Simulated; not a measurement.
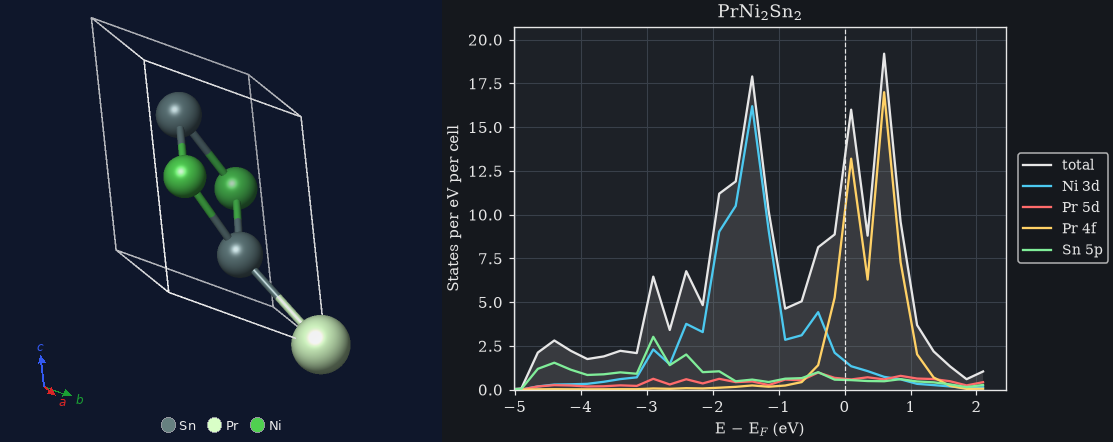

Density of states, beside the structure. Energies are counted from the Fermi level. The partial curves are projected on Löwdin-orthogonalised atomic shells.

The input:

```
crystal:
  lattice:
    - [-0.006949, 4.457136, -0.055156]
    - [4.51716, -0.006949, -0.026027]
    - [2.28487, 2.28817, -5.107098]
  atoms:
    - { symbol: Sn, position: [0.361962, 0.382203, 0.242573] }
    - { symbol: Sn, position: [0.626903, 0.646656, 0.745178] }
    - { symbol: Pr, position: [0.971728, 0.965291, 0.010985] }
    - { symbol: Ni, position: [0.742402, 0.267153, 0.493945] }
    - { symbol: Ni, position: [0.246349, 0.742437, 0.520165] }
kpoints:
  mp_grid: { grid: [5, 5, 4], shift: [0.0, 0.5, 0.5] }
magnetization:
  spin_polarized: false
scf:
  occupations: { method: cold, width: 0.0966 }
  lower_state_search: "off"
  max_iter: 200
hamiltonian:
  pseudopotentials: { kind: paw }
  xc: r2scan
basis:
  ecutwfc: 500
  fft_grid_basis: typed
output:
  forces: true
  stress: true
  eigenvalues: true
  populations: true
  elf: true
  write_potential: true
  volumetric_format: npy
  dos:
    e_range: [-12, 8]
    de: 0.05
    projected: { site_lists: { Ni: [Ni], Pr: [Pr], Sn: [Sn] } }
checkpoint:
  read: saved_state
```

Metal or insulator, and how many states lie at the Fermi level?

It is a metal. The density of states at the Fermi level is about 12 per eV and cell (mean within 0.25 eV), or 2.5 per atom.

Which states dominate at the Fermi level?

By projected weight, the states within 0.3 eV of the Fermi level are Pr 4f (75 %) and Ni 3d (15 %).

Where is the centre of the Ni 3d band?

Over the range shown, the centre of the Ni 3d weight lies 1.4 eV below the Fermi level, and about 90 % of the shell is filled.

The open f shell carries no moment in this run, so this isn't likely the ground state. This magnetic state lies 320 meV an atom above the lowest one found. The atoms aren't at rest in this cell (largest force 3.7 eV/Å), so the relaxed material can differ. Spin-orbit coupling is left out, which matters for Pr.

Time and hardware: the run behind this (5 atoms in its input) took 3.6 min on one thread (processor not recorded). The program was a development build.
